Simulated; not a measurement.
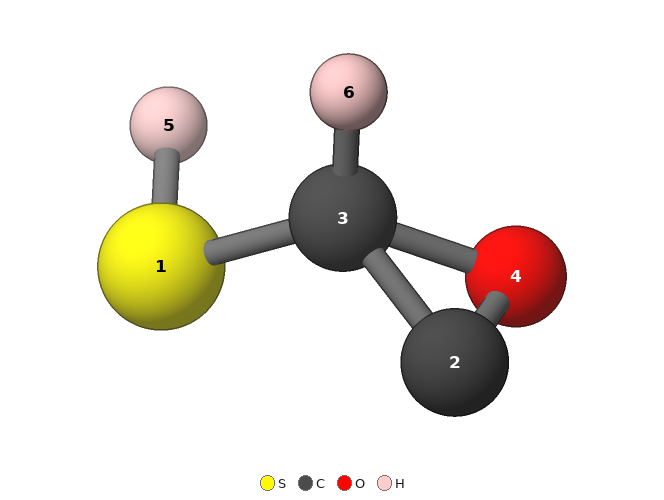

The atoms are numbered. Computed geometry: PBE0-D4/def2-TZVP optimisation. No frequency run is at hand to confirm it as a minimum.

Give the bond lengths.

| bond | length (Å) |
| --- | --- |
| S1–C3 | 1.748 |
| S1–H5 | 1.345 |
| C2–C3 | 1.505 |
| C2–O4 | 1.276 |
| C3–O4 | 1.474 |
| C3–H6 | 1.083 |

The PBE0-D4/def2-TZVP run behind this (6 atoms in its input) took 21 s (wall time) on 2 threads of Arm Neoverse V1. The host was shared with other jobs. The program was a development build.
